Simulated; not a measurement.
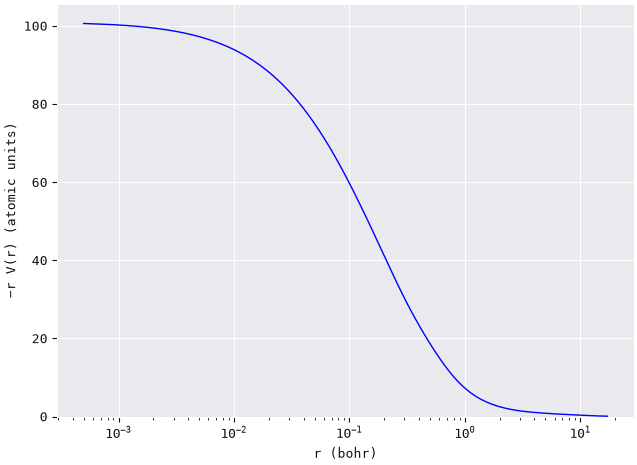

Atomic mendelevium (Md); electrons: [Rn] 5f12 7s2 7p1. All numbers are computed, not measured: scalar-relativistic Kohn-Sham, LDA (Slater exchange, Perdew-Wang correlation), spin-unpolarised, spherical densities, point nucleus (the in-house radial solver).

```
Z 101
configuration [Rn] 5f12 7s2 7p1
relativity scalar-relativistic
functional lda,pw
spin unpolarised
nucleus point
c 137.035999084
```

The run was one of a batch (task.json lists them), launched with:
```bash
python run_ks.py task.json out
```

The plot shows the screened charge −r V(r) of the Kohn-Sham potential.

Q: Describe it and give its main numbers.

Answer: Close to the nucleus it reaches 101, near the nuclear charge 101. It falls through 50.5, midway between the nuclear and the ionic charge, at r = 0.14 bohr, and stands at 0.08 at the end of the plot (r = 17 bohr); the net charge is 0. The exact potential would level off one unit above the net charge.

Cost: the run behind this took 0.24 s on one thread (processor not recorded).
